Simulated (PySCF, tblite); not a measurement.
# C₃H₃F: bond homolysis, part 2 of 4

tblite 0.8.0 and PySCF 2.14.0. Atoms count from 0.

## Step 12: Relaxing the molecule with GFN2-xTB

This step treats C3H2F radical, labelled `C#C[CH]F` (the label fixes atoms and charge, not where charge and spin sit).

Job settings and geometry (Å):

```
{"job": {"kind": "relax", "xc": "GFN2-xTB", "basis": "xTB"}, "charge": 0, "multiplicity": 2}
C      1.624900    -0.276200    -0.443200
C      0.469700    -0.081000    -0.063600
C     -0.858800     0.108000     0.456500
F     -1.490000     1.193000    -0.175300
H      2.608000    -0.434000    -0.778500
H     -1.489800    -0.793500     0.264000
```

Standard output:

```text
step      E/eV     max force
  0    -326.74830    3.441
  1    -326.93001    2.695
  2    -327.05800    3.771
  3    -327.15956    0.868
  4    -327.19653    0.549
  5    -327.23359    0.879
  6    -327.25560    0.662
  7    -327.26921    0.442
  8    -327.27741    0.489
  9    -327.28604    0.582
 10    -327.29698    0.561
 11    -327.30512    0.274
 12    -327.30906    0.123
 13    -327.31026    0.143
 14    -327.31094    0.097
 15    -327.31159    0.080
 16    -327.31238    0.083
 17    -327.31317    0.100
 18    -327.31372    0.075
 19    -327.31400    0.062
 20    -327.31417    0.048
 21    -327.31436    0.047
 22    -327.31448    0.027
 23    -327.31451    0.017
 24    -327.31452    0.013
 25    -327.31453    0.010
 26    -327.31453    0.006
```

Along the way:

```csv
step,energy from step 0 (eV),largest force (eV/Å)
0,0.0000,3.4411
1,-0.1817,2.6949
2,-0.3097,3.7714
3,-0.4113,0.8678
4,-0.4482,0.5490
5,-0.4853,0.8785
6,-0.5073,0.6617
7,-0.5209,0.4422
8,-0.5291,0.4888
9,-0.5377,0.5824
10,-0.5487,0.5612
11,-0.5568,0.2743
12,-0.5608,0.1233
13,-0.5620,0.1428
14,-0.5626,0.0969
15,-0.5633,0.0797
16,-0.5641,0.0827
17,-0.5649,0.1004
18,-0.5654,0.0755
19,-0.5657,0.0616
20,-0.5659,0.0481
21,-0.5661,0.0466
22,-0.5662,0.0272
23,-0.5662,0.0168
24,-0.5662,0.0133
25,-0.5662,0.0100
26,-0.5662,0.0058
```

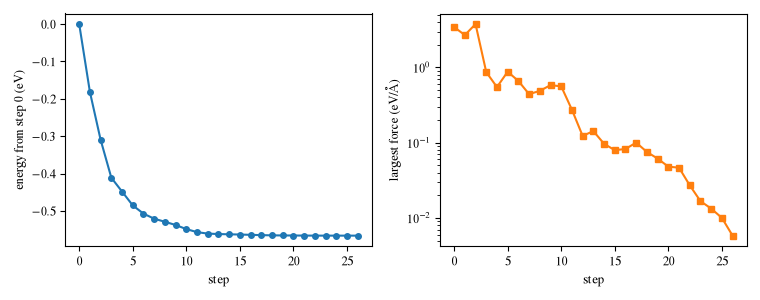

Energy and force, step by step.

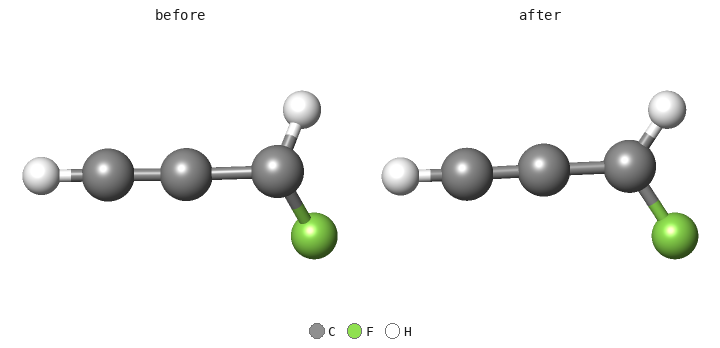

Before and after, at one scale.

Close pairs (by a distance rule), those that changed most:

```csv
bond,before (Å),after (Å),change (Å)
C1–C2,1.439,1.357,-0.082
C2–F3,1.405,1.342,-0.063
C2–H5,1.117,1.077,-0.040
C0–C1,1.232,1.217,-0.014
C0–H4,1.051,1.049,-0.002
```

The final coordinates are the input of the step that follows.

## Step 13: Vibrational analysis with GFN2-xTB

Job settings and geometry (Å):

```
{"job": {"kind": "ir", "xc": "GFN2-xTB", "basis": "xTB"}, "charge": 0, "multiplicity": 2}
C      1.627394    -0.262504    -0.448362
C      0.447176    -0.130165    -0.180460
C     -0.867381     0.030828     0.114484
F     -1.464412     1.225531    -0.019152
H      2.642602    -0.398473    -0.673076
H     -1.521300    -0.748916     0.466418
```

Standard output:

```text
mode    cm-1     km/mol
  1     190.0      1.18
  2     307.4      1.90
  3     456.9     32.89
  4     504.7      2.86
  5     514.1      5.54
  6     674.2     22.80
  7    1010.4     60.88
  8    1158.1     34.94
  9    1331.3    108.20
 10    2114.2     10.00
 11    3101.6     10.85
 12    3393.4     14.86
ZPE 88.262  H(298)-E 103.085  G(298)-E 17.205 kJ/mol  S 288.04 J/(mol K)
```

The strongest bands and the atoms that carry them (share of the mass-weighted mode):

```csv
cm⁻¹,km/mol,atoms
457,32.9,"H5 47 %, H4 39 %, C2 10 %"
674,22.8,"H4 75 %, C0 11 %"
1010,60.9,"C2 48 %, F3 23 %, C0 14 %"
1158,34.9,"H5 77 %, F3 12 %"
1331,108.2,"C2 67 %, H5 14 %"
2114,10.0,"C1 61 %, C0 30 %"
3102,10.8,H5 93 %
3393,14.9,"H4 88 %, C0 12 %"
```

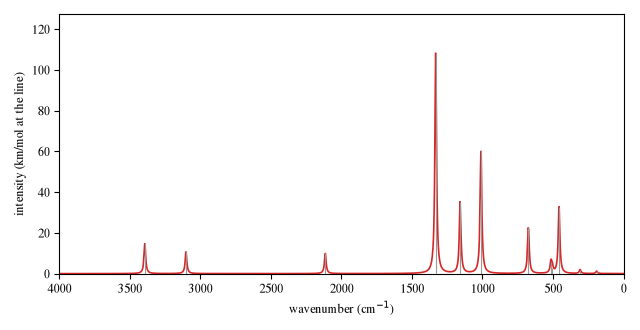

The infrared spectrum from these modes, unscaled. Lines are broadened to a width of 14 cm⁻¹ (Lorentzian).

## Step 14: Relaxing the molecule at PBE0-D3(BJ)/def2-SVP

This step treats C₃H₂F radical, labelled `C#C[CH]F` (the label fixes atoms and charge, not where charge and spin sit).

The job, as its differences from that of step 13:

```diff
@@ -1,2 +1,2 @@
-{"job": {"kind": "ir", "xc": "GFN2-xTB", "basis": "xTB"}, "charge": 0, "multiplicity": 2}
+{"job": {"xc": "PBE0", "basis": "def2-SVP", "d3": "d3bj", "grid": 1, "kind": "geom"}, "charge": 0, "multiplicity": 2}
 C      1.627394    -0.262504    -0.448362
```

Standard output:

```text
step   0  E = -214.83321707  max force = 0.021066
step   1  E = -214.83118796  max force = 0.013840
step   2  E = -214.83328848  max force = 0.009850
step   3  E = -214.83416838  max force = 0.009171
step   4  E = -214.83448868  max force = 0.004741
step   5  E = -214.83462681  max force = 0.001761
step   6  E = -214.83465283  max force = 0.001471
step   7  E = -214.83466521  max force = 0.000542
step   8  E = -214.83467180  max force = 0.000454
step   9  E = -214.83468107  max force = 0.000292
optimisation converged
```

Wall time 16 s (1 thread of Arm Neoverse V1, shared host).

The steps of the relaxation: (the energy doesn't fall at every step)

```csv
step,energy from step 0 (eV),largest force component (eV/Å)
0,0.0000,1.0833
1,0.0552,0.7117
2,-0.0019,0.5065
3,-0.0259,0.4716
4,-0.0346,0.2438
5,-0.0384,0.0906
6,-0.0391,0.0756
7,-0.0394,0.0279
8,-0.0396,0.0233
9,-0.0398,0.0150
```

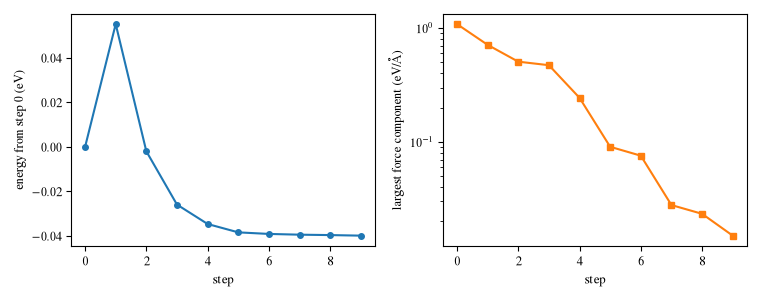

Energy and force, step by step.

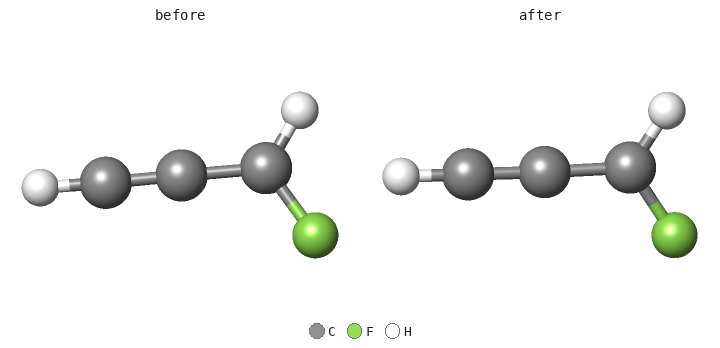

Before and after, at one scale.

Distances of close pairs at the start and the end, largest changes first:

```csv
bond,before (Å),after (Å),change (Å)
C0–H4,1.049,1.074,+0.026
C1–C2,1.357,1.373,+0.016
C2–F3,1.342,1.327,-0.015
C2–H5,1.077,1.092,+0.015
C0–C1,1.217,1.229,+0.012
```

The end geometry stands in the next job.

```csv
at the end point,value
point group (found at 0.08 Å tolerance),Cs
"rotational constants (GHz, main isotopes)","54.298, 4.581, 4.225"
dipole moment (D),1.34
⟨S²⟩,0.778
```

## Step 15: Harmonic vibrations (C₃H₂F radical, C#C[CH]F): PBE0-D3(BJ)/def2-SVP

Job settings and geometry (Å):

```
{"job": {"xc": "PBE0", "basis": "def2-SVP", "d3": "d3bj", "grid": 2, "kind": "hessian"}, "charge": 0, "multiplicity": 2}
C      1.662241    -0.276758    -0.290081
C      0.453170    -0.106804    -0.146900
C     -0.898531     0.056019     0.029992
F     -1.535646     1.077363    -0.528180
H      2.717982    -0.425295    -0.423099
H     -1.534668    -0.609049     0.617659
```

Standard output:

```text
coarse grid: 5584 points
cycle   1  E = -214.7548423481  dE =  4.892e-01  |g| = 3.339e-01  |ddm| = 1.967e+00
cycle   2  E = -214.7202858649  dE =  3.456e-02  |g| = 4.563e-01  |ddm| = 6.814e-01
cycle   3  E = -214.7995731041  dE = -7.929e-02  |g| = 7.125e-02  |ddm| = 4.011e-01
cycle   4  E = -214.8013550328  dE = -1.782e-03  |g| = 4.812e-02  |ddm| = 9.238e-02
cycle   5  E = -214.8026507430  dE = -1.296e-03  |g| = 1.079e-02  |ddm| = 4.357e-02
cycle   6  E = -214.8027695623  dE = -1.188e-04  |g| = 6.223e-03  |ddm| = 2.010e-02
cycle   7  E = -214.8028124554  dE = -4.289e-05  |g| = 2.566e-03  |ddm| = 1.113e-02
cycle   8  E = -214.8028260716  dE = -1.362e-05  |g| = 1.126e-03  |ddm| = 6.720e-03
cycle   9  E = -214.8028304491  dE = -4.377e-06  |g| = 5.259e-04  |ddm| = 4.091e-03
final grid: 55976 points
cycle  10  E = -214.8346414102  dE = -1.338e-05  |g| = 2.844e-03  |ddm| = 9.630e-03
cycle  11  E = -214.8346398784  dE =  1.532e-06  |g| = 3.869e-03  |ddm| = 5.536e-03
cycle  12  E = -214.8346455882  dE = -5.710e-06  |g| = 5.478e-04  |ddm| = 3.202e-03
cycle  13  E = -214.8346457802  dE = -1.919e-07  |g| = 2.865e-04  |ddm| = 6.702e-04
cycle  14  E = -214.8346458711  dE = -9.092e-08  |g| = 1.899e-04  |ddm| = 4.433e-04
cycle  15  E = -214.8346459763  dE = -1.052e-07  |g| = 6.117e-05  |ddm| = 6.868e-04
cycle  16  E = -214.8346459952  dE = -1.889e-08  |g| = 1.628e-05  |ddm| = 4.099e-04
cycle  17  E = -214.8346459956  dE = -4.059e-10  |g| = 1.057e-05  |ddm| = 5.318e-05
cycle  18  E = -214.8346459957  dE = -8.328e-11  |g| = 2.173e-06  |ddm| = 1.615e-05
converged SCF energy = -214.8346459957

mode    cm-1
  1     220.2
  2     382.0
  3     446.0
  4     528.9
  5     607.4
  6     730.0
  7    1042.3
  8    1246.1
  9    1425.8
 10    2053.2
 11    3243.7
 12    3480.8
ZPE 92.151  H(298)-E 106.365  G(298)-E 21.634 kJ/mol  S 284.19 J/(mol K)
```

It took 43 s on 1 thread of Arm Neoverse V1, shared host; peak memory 1 GiB.

Zero-point energy 92.15 kJ/mol (xTB gave 88.26).

## Step 16: Single point (C₃H₂F radical, C#C[CH]F): M06-2X/def2-TZVP

Geometry: PBE0-D3(BJ)/def2-SVP.

Job settings and geometry (Å):

```
{"job": {"kind": "sp", "xc": "M06-2X", "basis": "def2-TZVP", "grid": 3}, "charge": 0, "multiplicity": 2}
C      1.662241    -0.276758    -0.290081
C      0.453170    -0.106804    -0.146900
C     -0.898531     0.056019     0.029992
F     -1.535646     1.077363    -0.528180
H      2.717982    -0.425295    -0.423099
H     -1.534668    -0.609049     0.617659
```

Standard output:

```text
coarse grid: 25784 points
cycle   1  E = -215.1826943976  dE =  6.094e-01  |g| = 3.351e-01  |ddm| = 1.737e+00
cycle   2  E = -215.1807074504  dE =  1.987e-03  |g| = 3.772e-01  |ddm| = 4.685e-01
cycle   3  E = -215.2299315656  dE = -4.922e-02  |g| = 5.151e-02  |ddm| = 2.604e-01
cycle   4  E = -215.2307423276  dE = -8.108e-04  |g| = 4.083e-02  |ddm| = 5.957e-02
cycle   5  E = -215.2316663155  dE = -9.240e-04  |g| = 9.310e-03  |ddm| = 3.278e-02
cycle   6  E = -215.2317797015  dE = -1.134e-04  |g| = 5.183e-03  |ddm| = 2.116e-02
cycle   7  E = -215.2318127020  dE = -3.300e-05  |g| = 2.170e-03  |ddm| = 1.132e-02
cycle   8  E = -215.2318216474  dE = -8.945e-06  |g| = 4.199e-04  |ddm| = 7.474e-03
final grid: 76232 points
cycle   9  E = -215.2322392273  dE = -7.864e-06  |g| = 1.042e-03  |ddm| = 1.464e-02
cycle  10  E = -215.2322395334  dE = -3.061e-07  |g| = 9.881e-04  |ddm| = 1.918e-03
cycle  11  E = -215.2322398618  dE = -3.284e-07  |g| = 2.319e-04  |ddm| = 8.680e-04
cycle  12  E = -215.2322399239  dE = -6.215e-08  |g| = 1.610e-04  |ddm| = 4.991e-04
cycle  13  E = -215.2322399475  dE = -2.353e-08  |g| = 7.217e-05  |ddm| = 1.735e-04
cycle  14  E = -215.2322399631  dE = -1.563e-08  |g| = 3.291e-05  |ddm| = 2.604e-04
cycle  15  E = -215.2322399673  dE = -4.171e-09  |g| = 1.213e-05  |ddm| = 1.580e-04
converged SCF energy = -215.2322399673
```

Run time: 13 s. Hardware: 1 thread of Arm Neoverse V1, shared host; peak memory 0.57 GiB.

## Step 17: Geometry optimisation with GFN2-xTB

This step treats C3H3 radical, labelled `C#C[CH2]` (the label fixes atoms and charge, not where charge and spin sit).

Job settings and geometry (Å):

```
{"job": {"kind": "relax", "xc": "GFN2-xTB", "basis": "xTB"}, "charge": 0, "multiplicity": 2}
C      1.624900    -0.276200    -0.443200
C      0.469700    -0.081000    -0.063600
C     -0.858800     0.108000     0.456500
H      2.608800    -0.415600    -0.810500
H     -0.853700     0.292400     1.553500
H     -1.489800    -0.793500     0.264000
```

Standard output:

```text
step      E/eV     max force
  0    -211.77428    3.389
  1    -211.96592    2.239
  2    -212.02490    5.955
  3    -212.18419    0.968
  4    -212.21536    0.603
  5    -212.27216    0.525
  6    -212.28229    0.437
  7    -212.29897    0.400
  8    -212.30597    0.348
  9    -212.31639    0.313
 10    -212.32225    0.231
 11    -212.32568    0.143
 12    -212.32701    0.119
 13    -212.32765    0.109
 14    -212.32850    0.094
 15    -212.32981    0.118
 16    -212.33103    0.096
 17    -212.33166    0.049
 18    -212.33180    0.032
 19    -212.33184    0.022
 20    -212.33189    0.018
 21    -212.33190    0.010
```

Along the way:

```csv
step,energy from step 0 (eV),largest force (eV/Å)
0,0.0000,3.3887
1,-0.1916,2.2387
2,-0.2506,5.9545
3,-0.4099,0.9681
4,-0.4411,0.6032
5,-0.4979,0.5253
6,-0.5080,0.4375
7,-0.5247,0.3998
8,-0.5317,0.3483
9,-0.5421,0.3134
10,-0.5480,0.2306
11,-0.5514,0.1425
12,-0.5527,0.1187
13,-0.5534,0.1086
14,-0.5542,0.0937
15,-0.5555,0.1180
16,-0.5567,0.0958
17,-0.5574,0.0485
18,-0.5575,0.0319
19,-0.5576,0.0224
20,-0.5576,0.0184
21,-0.5576,0.0099
```

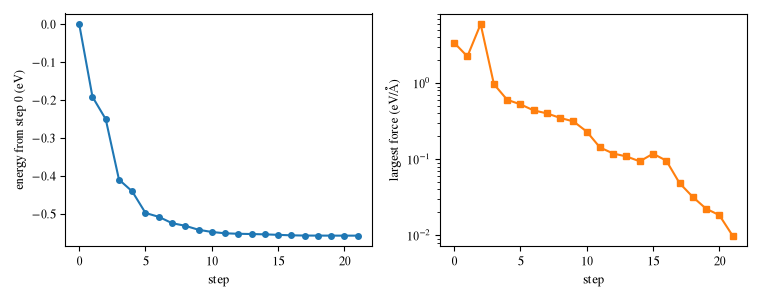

Energy and force, step by step.

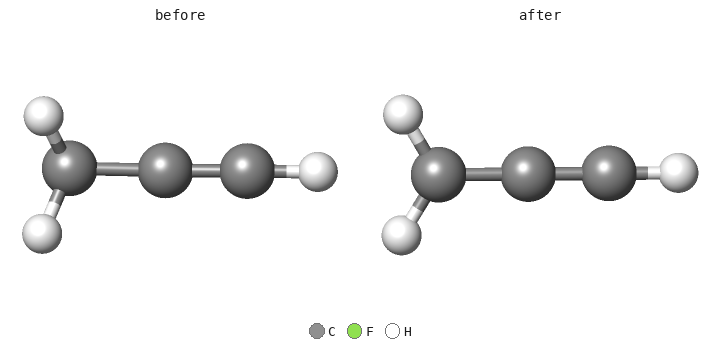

Before and after, at one scale.

Close pairs (by a distance rule), those that changed most:

```csv
bond,before (Å),after (Å),change (Å)
C1–C2,1.439,1.352,-0.087
C2–H5,1.117,1.075,-0.042
C2–H4,1.112,1.075,-0.037
C0–C1,1.232,1.219,-0.012
C0–H3,1.059,1.048,-0.011
```

The end geometry stands in the next job.

## Step 18: Infrared spectrum with GFN2-xTB

Job settings and geometry (Å):

```
{"job": {"kind": "ir", "xc": "GFN2-xTB", "basis": "xTB"}, "charge": 0, "multiplicity": 2}
C      1.615845    -0.271319    -0.447912
C      0.503250    -0.209811     0.047021
C     -0.730216    -0.139188     0.595583
H      2.572317    -0.324870    -0.873088
H     -0.903754     0.446860     1.479827
H     -1.556300    -0.667480     0.155319
```

Standard output:

```text
mode    cm-1     km/mol
  1     287.9      0.02
  2     337.5      2.51
  3     484.6     25.40
  4     606.0     28.09
  5     655.9     33.39
  6     967.1      0.46
  7    1153.9      1.52
  8    1382.7      2.63
  9    2106.5      2.23
 10    3107.6      7.25
 11    3135.1     18.23
 12    3397.9      5.77
ZPE 105.408  H(298)-E 119.013  G(298)-E 42.472 kJ/mol  S 256.72 J/(mol K)
```

Which atoms move in the most intense modes:

```csv
cm⁻¹,km/mol,atoms
338,2.5,"C1 64 %, C0 23 %"
485,25.4,H3 84 %
606,28.1,"H3 83 %, C0 11 %"
656,33.4,"H5 37 %, H4 37 %, C2 23 %"
1383,2.6,"H4 36 %, H5 36 %, C2 25 %"
3108,7.2,"H4 49 %, H5 47 %"
3135,18.2,"H5 46 %, H4 44 %, C2 10 %"
3398,5.8,"H3 88 %, C0 11 %"
```

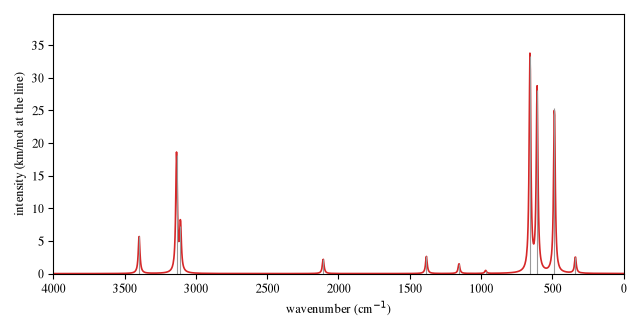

The infrared spectrum from these modes, unscaled. Lines are broadened to a width of 14 cm⁻¹ (Lorentzian).

## Step 19: Relaxing the molecule at PBE0-D3(BJ)/def2-SVP

This step treats C3H3 radical, labelled `C#C[CH2]` (the label fixes atoms and charge, not where charge and spin sit).

The job, as its differences from that of step 18:

```diff
@@ -1,2 +1,2 @@
-{"job": {"kind": "ir", "xc": "GFN2-xTB", "basis": "xTB"}, "charge": 0, "multiplicity": 2}
+{"job": {"xc": "PBE0", "basis": "def2-SVP", "d3": "d3bj", "grid": 1, "kind": "geom"}, "charge": 0, "multiplicity": 2}
 C      1.615845    -0.271319    -0.447912
```

Standard output:

```text
step   0  E = -115.77022759  max force = 0.019885
step   1  E = -115.77184976  max force = 0.003284
step   2  E = -115.77185897  max force = 0.000053
optimisation converged
```

It took 3.3 s on 1 thread of Arm Neoverse V1, shared host.

The steps of the relaxation:

```csv
step,energy from step 0 (eV),largest force component (eV/Å)
0,0.0000,1.0225
1,-0.0441,0.1689
2,-0.0444,0.0027
```

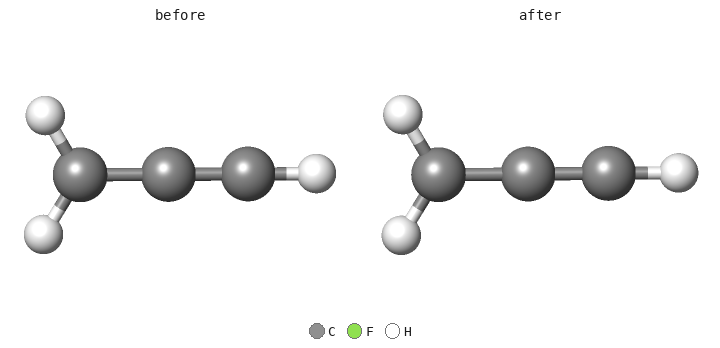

Before and after, at one scale.

Close pairs (by a distance rule), those that changed most:

```csv
bond,before (Å),after (Å),change (Å)
C0–H3,1.048,1.074,+0.026
C1–C2,1.352,1.370,+0.019
C2–H5,1.075,1.093,+0.018
C2–H4,1.075,1.093,+0.018
C0–C1,1.219,1.232,+0.013
```

The end geometry stands in the next job.

```csv
at the end point,value
point group (found at 0.08 Å tolerance),C2v
"rotational constants (GHz, main isotopes)","284.4, 9.473, 9.167"
dipole moment (D),0.09
⟨S²⟩,0.780
```

## Step 20: Harmonic vibrations (C3H3 radical): PBE0-D3(BJ)/def2-SVP

Job settings and geometry (Å):

```
{"job": {"xc": "PBE0", "basis": "def2-SVP", "d3": "d3bj", "grid": 2, "kind": "hessian"}, "charge": 0, "multiplicity": 2}
C      1.633276    -0.269362    -0.451865
C      0.507731    -0.208584     0.045352
C     -0.743958    -0.140383     0.599052
H      2.614120    -0.322852    -0.886419
H     -0.926297     0.454057     1.498176
H     -1.584132    -0.678487     0.152384
```

Standard output:

```text
coarse grid: 5120 points
cycle   1  E = -115.7333792549  dE =  2.227e-01  |g| = 1.653e-01  |ddm| = 1.887e+00
cycle   2  E = -115.7402475568  dE = -6.868e-03  |g| = 1.398e-01  |ddm| = 3.680e-01
cycle   3  E = -115.7515972565  dE = -1.135e-02  |g| = 3.556e-02  |ddm| = 1.641e-01
cycle   4  E = -115.7522386515  dE = -6.414e-04  |g| = 2.063e-02  |ddm| = 4.392e-02
cycle   5  E = -115.7524976696  dE = -2.590e-04  |g| = 1.228e-02  |ddm| = 3.009e-02
cycle   6  E = -115.7526134545  dE = -1.158e-04  |g| = 4.361e-03  |ddm| = 1.490e-02
cycle   7  E = -115.7526495495  dE = -3.609e-05  |g| = 1.344e-03  |ddm| = 1.161e-02
cycle   8  E = -115.7526559001  dE = -6.351e-06  |g| = 6.375e-04  |ddm| = 5.051e-03
final grid: 49744 points
cycle   9  E = -115.7718667205  dE = -1.106e-05  |g| = 2.401e-03  |ddm| = 8.728e-03
cycle  10  E = -115.7718670021  dE = -2.816e-07  |g| = 2.579e-03  |ddm| = 4.909e-03
cycle  11  E = -115.7718703404  dE = -3.338e-06  |g| = 1.014e-03  |ddm| = 2.762e-03
cycle  12  E = -115.7718709662  dE = -6.258e-07  |g| = 2.111e-04  |ddm| = 9.077e-04
cycle  13  E = -115.7718711699  dE = -2.037e-07  |g| = 7.629e-05  |ddm| = 1.055e-03
cycle  14  E = -115.7718711970  dE = -2.705e-08  |g| = 4.344e-05  |ddm| = 4.606e-04
cycle  15  E = -115.7718711991  dE = -2.071e-09  |g| = 1.450e-05  |ddm| = 1.041e-04
cycle  16  E = -115.7718711993  dE = -2.517e-10  |g| = 2.544e-06  |ddm| = 3.320e-05
cycle  17  E = -115.7718711993  dE = -1.592e-11  |g| = 5.655e-07  |ddm| = 9.057e-06
converged SCF energy = -115.7718711993

mode    cm-1
  1     357.4
  2     417.9
  3     503.7
  4     662.4
  5     678.1
  6    1004.4
  7    1105.8
  8    1430.6
  9    2023.4
 10    3166.4
 11    3275.2
 12    3480.4
ZPE 108.296  H(298)-E 121.324  G(298)-E 45.743 kJ/mol  S 253.50 J/(mol K)
```

Wall time 29 s (1 thread of Arm Neoverse V1, shared host); peak memory 0.86 GiB.

Zero-point energy 108.30 kJ/mol (xTB gave 105.41).

(Part 2 of 4 ends here.)
